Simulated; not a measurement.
# 72B₂O₃–28MgO (mol %) glass before and after relaxation

A 72B₂O₃–28MgO (mol %) glass at 2.26 g/cm³. 104 atoms were melted at 3000 K with Guillot and Sator's pair potential (2007) with the boron terms of Wang and co-workers (2018) and cooled to 300 K at 20 K/ps. After that the atoms were relaxed with r²SCAN in the fixed cell. At this density r²SCAN finds a pressure of −1.7 GPa: the cell would rather shrink. The plots compare the cell that the potential left with the relaxed one, as smoothed shares.

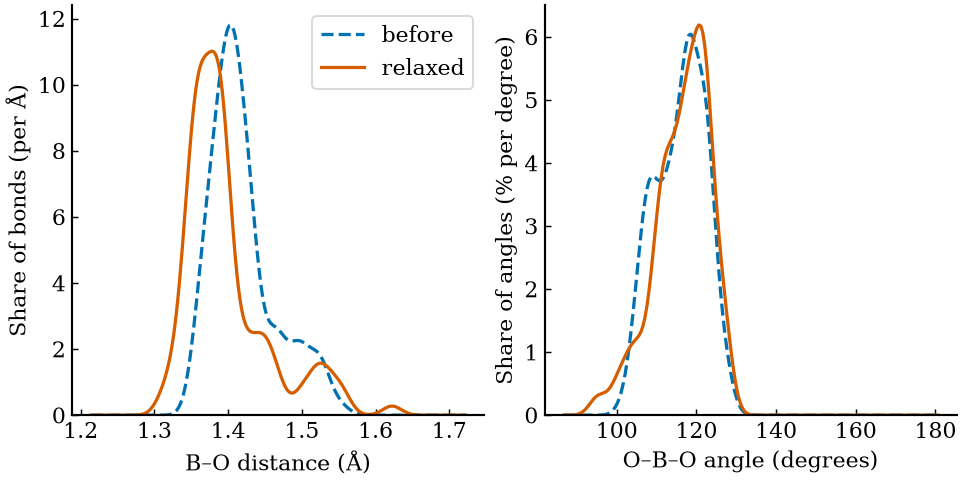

The mean B–O bond goes from 1.420 to 1.398 Å, and its spread from 0.044 to 0.057 Å. The O–B–O angles average 115.9° before and 116.5° after, with standard deviations of 6.1° and 6.9°. The relaxation frees 128 meV per atom; the start was a snapshot at 300 K, so about 39 meV of it is heat, and part of the first spread is thermal motion. One of the 36 B atoms ends with another number of O neighbours.

Unless a measurement is named, the values are calculated.

Run times and hardware (r2SCAN, Mg7B36O61, 104 atoms, k-mesh 1×1×1, cutoff 500 eV), all on 4 threads of Intel Xeon Platinum 8559C (Emerald Rapids), shared host:

| run | wall time |
| --- | --- |
| SCF and DOS | 33 s |
| relaxation of atoms | 15 min |
